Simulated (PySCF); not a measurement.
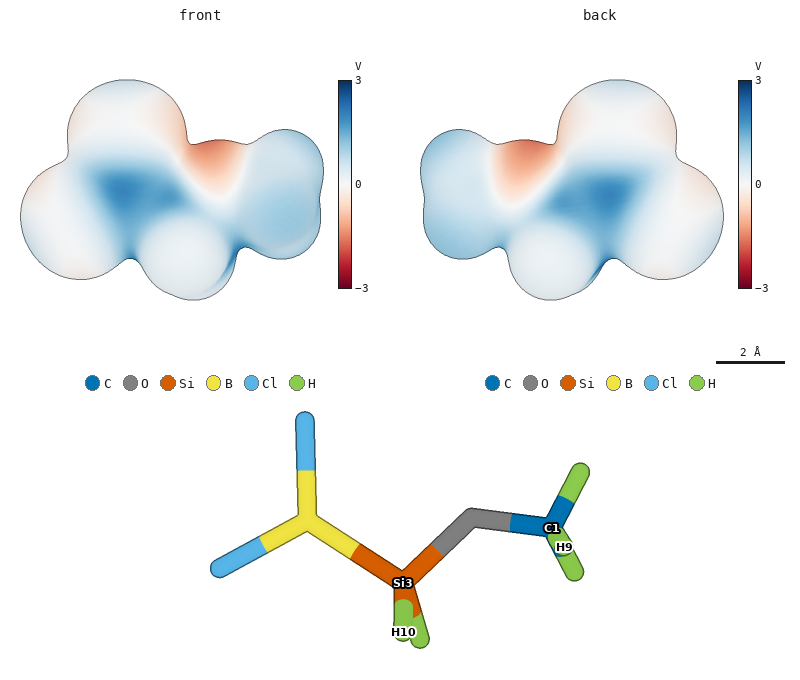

The picture shows: CH5BCl2OSi (SMILES CO[SiH2]B(Cl)Cl). The electrostatic potential painted on the density surface at 0.004 e/bohr³, seen from the front and from behind; red is negative and blue positive. The bare structure is drawn below in the same view.

Geometry: GFN2-xTB.

Method: PySCF 2.14.0, PBE0/pcSseg-1, SCF density, gas phase, non-relativistic.

Input

```
{"job": {"kind": "nmr", "xc": "PBE0", "basis": "pcSseg-1"}, "charge": 0, "multiplicity": 1}
C      1.938348     0.372660    -0.369918
O      0.544746     0.289245    -0.431014
Si    -0.484166    -0.372397     0.633733
B     -2.261799    -0.054712    -0.177192
Cl    -3.665028    -0.621666     0.646179
Cl    -2.519339     0.764324    -1.658273
H      2.376846    -0.599962    -0.140897
H      2.299521     0.716080    -1.339517
H      2.241949     1.081990     0.402220
H     -0.316228     0.218444     1.974277
H     -0.149427    -1.791335     0.853604
```

Launched as:

```sh
OMP_NUM_THREADS=1 python probes_run.py task.json out
```

> Which sites attract a positive test charge, and which a negative one?

A positive charge is drawn to the negative regions and a negative charge to the positive ones. The most negative region (about −1.5 V) lies over O2, the most positive (about +2.1 V) over Si3. Cl5 shows a σ-hole: about +0.7 V at the tip opposite its bond, against about 0.0 V on its flanks. Cl6 shows a σ-hole: about +0.7 V at the tip opposite its bond, against about −0.2 V on its flanks. O2 is a likely acceptor of a hydrogen bond.

> What dipole moment does the calculation give?

Its dipole moment is 1.67 D.

Cost: the PBE0/pcSseg-1 NMR shielding run behind this (11 atoms in its input) took 15 s on one thread of Arm Neoverse V2, with a peak memory of 0.7 GiB. The host was shared with other jobs, which can slow a run.
